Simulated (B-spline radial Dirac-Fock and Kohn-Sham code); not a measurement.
At⁺, configuration [Xe] 4f14 5d10 6s2 6p4. Computed with a B-spline radial atomic code: the relativistic binary-encounter-Bethe model (direct ionisation alone), good to a few tens of per cent.

A figure with this caption is to be made: «Electron-impact ionisation cross section, summed over subshells, against electron energy.» What will it show?

The threshold is 17.4 eV. The cross section peaks at 2.1 Å² near 100 eV, about 5.8 times the threshold, and falls to 0.0099 Å² at 1.0 MeV.

The computed plot:

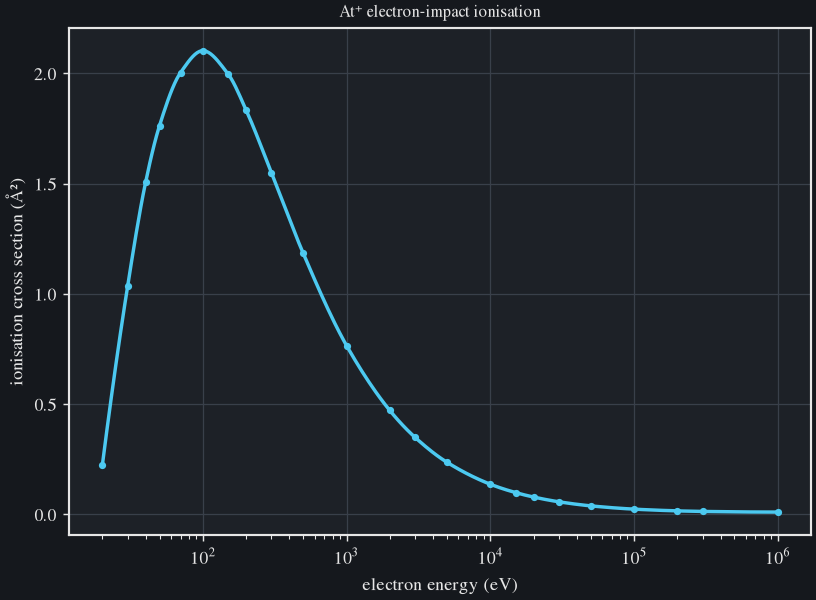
